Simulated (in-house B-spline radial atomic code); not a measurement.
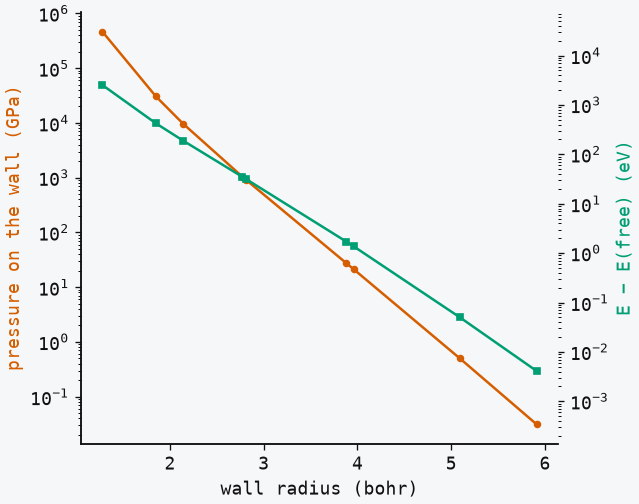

The praseodymium ion Pr³⁺ in the configuration [Xe] 4f2. It is put inside a hard spherical wall of varying radius. The calculation used an in-house B-spline radial code at this level: non-relativistic LDA (Slater, VWN5), spherical fractional occupations, point nucleus, hard spherical wall, basis-set limit. The runs are spin-unpolarised. The plot shows the pressure on the wall (left axis) and the energy above the free species (right axis).

### How do pressure and energy grow as the wall closes in?

The pressure grows from 0.031 GPa at 5.91 bohr through 920 GPa at 2.81 bohr to 460000 GPa at 1.28 bohr, and the energy above the free species from 0.00411 eV through 31.7 eV to 2529 eV. The pressure is −dE/dV with V = 4πR³/3.

Cost: 11 timed runs behind this took 0.04 to 0.1 s of wall time each (median 0.05 s), on one thread (processor not recorded).
